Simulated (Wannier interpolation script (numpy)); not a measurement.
# Spin Hall conductance of a 1T SnS₂ monolayer

A single layer of SnS₂ in the 1T form, a = 3.702 Å in the plane, relaxed without spin–orbit coupling. Bands with spin–orbit coupling from PBE in the unnamed code were turned into Wannier functions on 4 × 4 × 1 k-points and interpolated to 164 × 164 × 1 for the sum, with Fermi occupations at 300 K. The spin points along the normal z, the current along x and the field along y; exchanging x and y turns the sign.

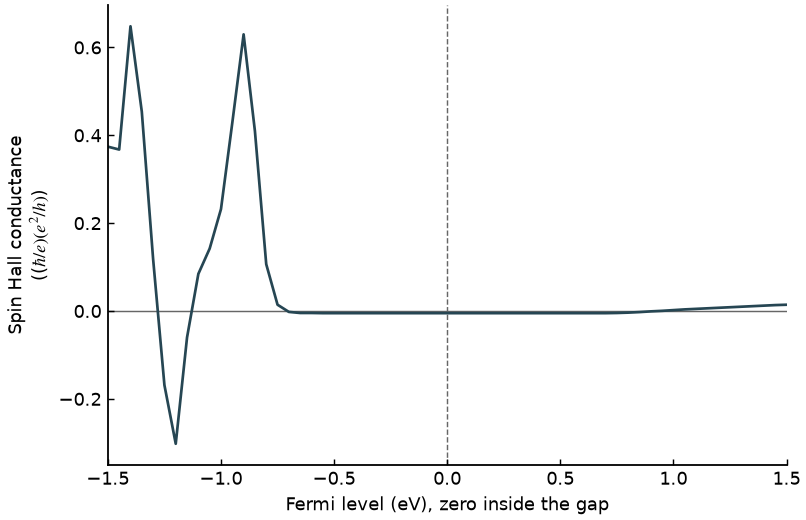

With the Fermi level in the gap the spin Hall conductance is practically zero. The curve lies farthest from zero at −1.40 eV, with 0.65 (ħ/e)(e²/h). The bands are held fixed while the Fermi level moves. Impurity scattering (skew scattering, side jump) isn't included.

Values given without a source come from calculations.

Run time: 2.8 s on 4 threads of Arm Neoverse V2, shared host (Wannier interpolation script, sums over meshes up to 164×164×1, PBE, spin-orbit, SnS2, 3 atoms, k-mesh 4×4×1, cutoff 420 eV). The earlier runs whose files it reads are not counted.
